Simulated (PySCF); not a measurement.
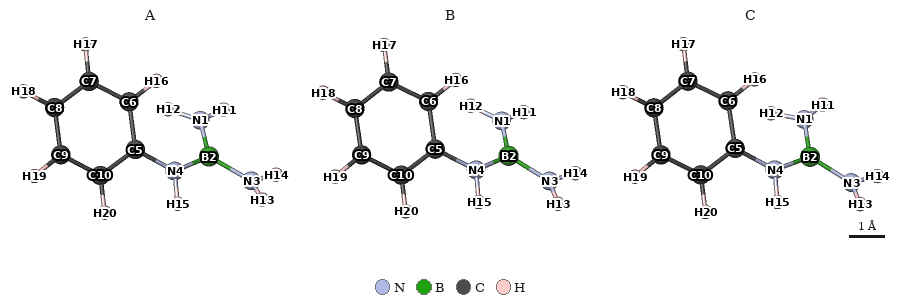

3 geometries from one relaxation of C6H10BN3, in shuffled order. The picture is a ball-and-stick view, seen from a free direction.

The start comes from GFN2-xTB. Its atoms were then displaced at random by about 0.01 Å.

Computed with PBE0-D3(BJ)/def2-SVP geometry optimisation, gas phase (PySCF). 

Q: Put them in the order of the run, from the start to the converged end.

A: B, C, A. They are steps 0, 2, 14, at +0.217 eV, +0.159 eV relative to the last. H13 moves most after the best rigid fit: 0.21 Å. Largest moves by element: H 0.21 Å, N 0.06 Å, C 0.05 Å, B 0.03 Å. Among the contacts that change: B2–N4 1.406 → 1.452 Å, N1–B2 1.387 → 1.420 Å, N4–C5 1.411 → 1.384 Å, C10–H20 1.067 → 1.094 Å. Bond angles that change, for instance: N1–B2–N4 124.5° → 121.3°, C5–N4–H15 109.7° → 113.0°, B2–N4–H15 118.3° → 115.6°. Over 14 geometry steps the energy falls by 0.217 eV. Cost: 7.2 min on 1 thread of Arm Neoverse N1, with other jobs on the host.
